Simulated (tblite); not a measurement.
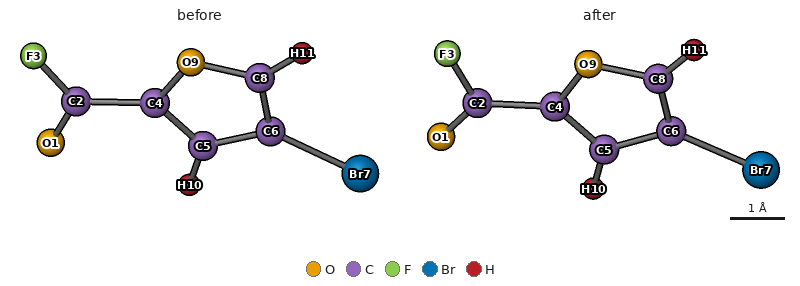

The structure of C5H2BrFO2 before (left) and after (right) a relaxation, at one scale.

A ball-and-stick model, seen from a free direction.

Method: GFN2-xTB geometry optimisation, gas phase in tblite 0.8.0. 

Describe what moved and what it gained.

Over 29 geometry steps the energy falls by 9.07 kcal/mol. The largest move after the best rigid fit is that of F3, 0.28 Å. Largest moves by element: F 0.28 Å, O 0.23 Å, H 0.17 Å, C 0.10 Å, Br 0.09 Å. Near-neighbour distances that change, for instance: O1–C2 1.248 → 1.184 Å, C6–Br7 1.912 → 1.871 Å, C5–C6 1.376 → 1.408 Å, C2–C4 1.482 → 1.452 Å. Bond angles that change, for instance: O1–C2–C4 117.6° → 128.3°, F3–C2–C4 121.0° → 111.4°, O9–C8–H11 125.1° → 118.5°. Cost: 0.19 s on 1 thread of Arm Neoverse V1, with other jobs on the host.
